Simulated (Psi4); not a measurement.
**HgF2 (SMILES [F][Hg][F]): M06-L/def2-SVP (core potential)**

What is the energy change on altering one bond length of HgF2 at M06-L/def2-SVP (core potential)? The job is set up through a Python script.

The calculation is run with Psi4 1.11.

3 further runs of the same task are left out: 3 that didn't finish.

## 1. Starting point

HgF2: 3 atoms, total charge 0, spin state singlet. As SMILES, `[F][Hg][F]`. Geometry: a GFN2-xTB relaxation, a rough one for these elements and not checked as a minimum.

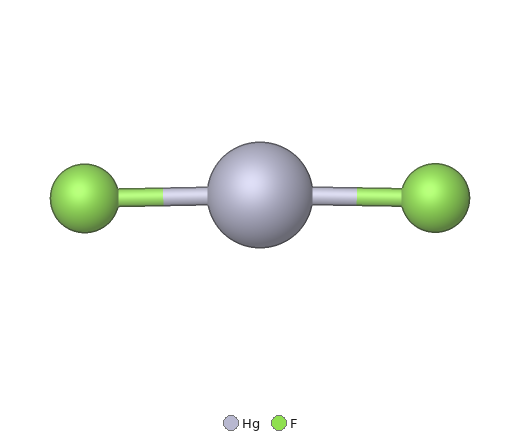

Viewed from a chosen angle; mercury light grey, fluorine green.

## 2. A single-point energy at M06-L/def2-SVP (core potential)

f2hg.xyz reads:

```xyz
3
F2Hg
Hg    -0.022860    -0.013130    -0.000670
F     -0.006300    -0.015450     1.845330
F      0.029160     0.028590    -1.844660
```

run.py reads:

```python
import psi4

psi4.set_memory('1600 MB')
psi4.set_num_threads(1)
psi4.core.set_output_file('run.log', False)

with open('f2hg.xyz') as f:
    atoms = ''.join(f.readlines()[2:])
geom = psi4.geometry('0 1\n' + atoms + 'symmetry c1')

psi4.set_options({
    'basis': 'def2-SVP',
    'puream': True,
    'e_convergence': 1e-09,
    'd_convergence': 1e-08,
    'scf_type': 'pk',
    'dft_radial_points': 99,
    'dft_spherical_points': 590,
})

energy_value, wavefunction = psi4.energy('m06-l', return_wfn=True)
psi4.oeprop(wavefunction, 'QUADRUPOLE', 'MAYER_INDICES', 'LOWDIN_CHARGES', title='M06-L')
print(f'm06-l energy: {energy_value:.10f} Eh')
```

The run is started by

```bash
$ python run.py
```

run.log:

```text
[...]
    !!!  WARNING: ECP capability is in beta. Please check occupations closely.  !!!
[...]
  Running in c1 symmetry.
[...]
  Nuclear repulsion =  114.833294417889121
[...]
  Multiplicity = 1
[...]
  Nalpha       = 19
  Nbeta        = 19
[...]
    Number of basis functions: 60
[...]
   @RKS iter   1:  -352.91252934453126   -8.46321e-01   1.05397e-02 ADIIS/DIIS
[...]
   @RKS iter  11:  -353.05561556881133   -1.64846e-12   9.40342e-10 DIIS
[...]
    Orbital Energies [Eh]
    ---------------------
    Doubly Occupied:
       1A    -24.461755     2A    -24.461556     3A     -4.436724
       4A     -2.605042     5A     -2.595162     6A     -2.595152
       7A     -1.102321     8A     -1.082503     9A     -0.525235
      10A     -0.489211    11A     -0.489161    12A     -0.455922
      13A     -0.455922    14A     -0.370327    15A     -0.351559
      16A     -0.346106    17A     -0.345688    18A     -0.298687
      19A     -0.298611
[...]
  @RKS Final Energy:  -353.05561556881133
   => Energetics <=
    Nuclear Repulsion Energy =            114.8332944178891211
    One-Electron Energy =                -777.6964361065312232
    Two-Electron Energy =                 344.8570429283356020
    DFT Exchange-Correlation Energy =     -35.0495168085047837
    Empirical Dispersion Energy =           0.0000000000000000
    VV10 Nonlocal Energy =                  0.0000000000000000
    Total Energy =                       -353.0556155688113336
[...]
 Multipole Moments:
 ------------------------------------------------------------------------------------
     Multipole            Electronic (a.u.)      Nuclear  (a.u.)        Total (a.u.)
 ------------------------------------------------------------------------------------
 L = 1.  Multiply by 2.5417464519 to convert [e a0] to [Debye]
 Dipole X            :          0.9442781           -0.8955069            0.0487712
 Dipole Y            :         -0.0249668            0.0227582           -0.0022086
 Dipole Z            :          0.0000000           -0.0000000            0.0000000
 Magnitude           :                                                    0.0488212
 L = 2.  Multiply by 1.3450342976 to convert [e a0^2] to [Debye ang]
 Quadrupole XX       :        -22.7622371            0.1186229          -22.6436142
 Quadrupole XY       :         -3.2574042            3.1224588           -0.1349454
[...]
```

The script printed:

```text
m06-l energy: -353.0556155688 Eh
```

Run time: 9 s. Hardware: 1 thread of Intel Xeon Platinum 8223CL at 3.00GHz (Skylake/Cascade Lake), shared host; peak memory 0.83 GiB.

## 3. The distorted shape: energy and forces at M06-L/def2-SVP (core potential)

job.py reads:

```python
import psi4

psi4.set_memory('1600 MB')
psi4.set_num_threads(1)
psi4.set_output_file('output.dat', False)

mol = psi4.geometry("""
0 1
Hg    -0.036108    -0.011274    -1.477434
F     -0.006300    -0.015450     1.845330
F      0.015912     0.030446    -3.321424
symmetry c1
no_reorient
no_com
""")

psi4.set_options({
    'basis': 'def2-SVP',
    'puream': True,
    'e_convergence': 1e-09,
    'd_convergence': 1e-08,
    'scf_type': 'pk',
    'dft_radial_points': 99,
    'dft_spherical_points': 590,
})

e_tot, wfn = psi4.gradient("M06-L", return_wfn=True)
print('gradient / Eh bohr^-1')
print(e_tot.np.round(6))
print(f'energy = {wfn.energy():.10f} Eh')
```

The run is started by

```bash
$ python job.py
```

output.dat:

```text
[...]
    !!!  WARNING: ECP capability is in beta. Please check occupations closely.  !!!
[...]
  Running in c1 symmetry.
[...]
  Nuclear repulsion =   88.582457959858388
[...]
  Multiplicity = 1
[...]
  Nalpha       = 19
  Nbeta        = 19
[...]
    Number of basis functions: 60
[...]
   @RKS iter   1:  -352.60589149289871   -8.53186e-01   1.32510e-02 ADIIS/DIIS
[...]
   @RKS iter  20:  -352.92299077851618   -1.08002e-12   3.33958e-10 DIIS
[...]
    Orbital Energies [Eh]
    ---------------------
    Doubly Occupied:
       1A    -24.507615     2A    -24.397672     3A     -4.464972
       4A     -2.630531     5A     -2.625128     6A     -2.625123
       7A     -1.133102     8A     -0.968257     9A     -0.536372
      10A     -0.508172    11A     -0.508162    12A     -0.487506
      13A     -0.487506    14A     -0.388519    15A     -0.360176
      16A     -0.360152    17A     -0.266662    18A     -0.241892
      19A     -0.241887
[...]
  @RKS Final Energy:  -352.92299077851618
   => Energetics <=
    Nuclear Repulsion Energy =             88.5824579598583881
    One-Electron Energy =                -725.0496760478399665
    Two-Electron Energy =                 318.4672053954934654
    DFT Exchange-Correlation Energy =     -34.9229780860280883
    Empirical Dispersion Energy =           0.0000000000000000
    VV10 Nonlocal Energy =                  0.0000000000000000
    Total Energy =                       -352.9229907785161799
[...]
 Multipole Moments:
 ------------------------------------------------------------------------------------
     Multipole            Electronic (a.u.)      Nuclear  (a.u.)        Total (a.u.)
 ------------------------------------------------------------------------------------
 L = 1.  Multiply by 2.5417464519 to convert [e a0] to [Debye]
 Dipole X            :          1.1502484           -1.2012082           -0.0509598
 Dipole Y            :          0.1512431           -0.1710504           -0.0198073
 Dipole Z            :         79.4653573          -80.9436331           -1.4782758
 Magnitude           :                                                    1.4792865
[...]
  -Total Gradient:
     Atom            X                  Y                   Z
    ------   -----------------  -----------------  -----------------
       1        0.001508942717     0.001603356169    -0.114805846601
       2        0.000437036696     0.000036115908     0.033536759341
       3       -0.002093141202    -0.001727378770     0.081788895087
[...]
```

The script printed:

```text
gradient / Eh bohr^-1
[[ 1.50900e-03  1.60300e-03 -1.14806e-01]
 [ 4.37000e-04  3.60000e-05  3.35370e-02]
 [-2.09300e-03 -1.72700e-03  8.17890e-02]]
energy = -352.9229907785 Eh
```

Run time: 15 s. Hardware: 1 thread of Intel Xeon Platinum 8223CL at 3.00GHz (Skylake/Cascade Lake), shared host; peak memory 0.76 GiB.

## 4. Outcome

Level: M06-L/def2-SVP (core potential).

| quantity | value |
| --- | --- |
| first shape: total energy | -353.05562 Eh |
| first shape: dipole moment | 0.12 D |
| first shape: HOMO energy | -8.13 eV |
| first shape: LUMO energy | -2.01 eV |
| first shape: HOMO–LUMO gap | 6.11 eV |
| distorted shape: total energy | -352.92299 Eh |
| distorted shape: dipole moment | 3.76 D |
| distorted shape: HOMO energy | -6.58 eV |
| distorted shape: LUMO energy | -6.05 eV |
| distorted shape: HOMO–LUMO gap | 0.53 eV |
| distorted shape: largest force on an atom | 5.905 eV/Å |
| energy change with the Hg1–F2 bond stretched from 1.846 to 3.323 Å | 3.609 eV |

In words: One bond (distorted shape) is far stretched, which a spin-restricted single reference describes badly; a broken-symmetry solution may lie lower. With the Hg1–F2 bond stretched from 1.846 to 3.323 Å the energy rises by 3.61 eV (348 kJ/mol). The first shape isn't relaxed at this level, so the change isn't measured from a minimum. A restricted reference can't describe the breaking bond well at this length.
